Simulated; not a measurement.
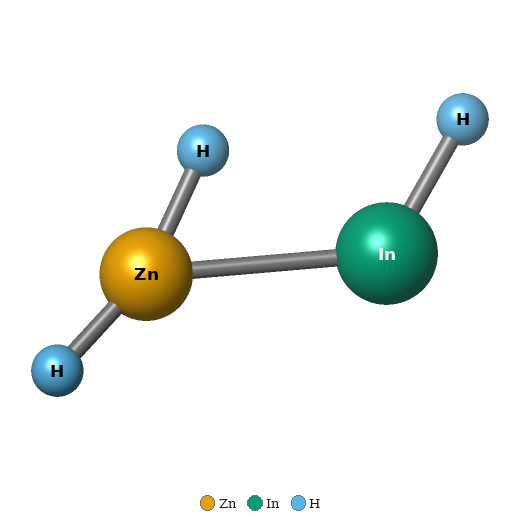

The computed structure is the end point of a PBE-D4/def2-SVP optimisation. No frequency run is at hand to confirm it as a minimum. Level of theory: RKS PBE-D4/def2-SVP, core potentials on In.

Computed properties:

The species is H3InZn.
- dipole moment: 0.31 D

Time and hardware: the run behind this (5 atoms in its input) took 17 s on 2 threads of Intel Xeon Platinum 8488C. The host was shared with other jobs. The program was a development build.
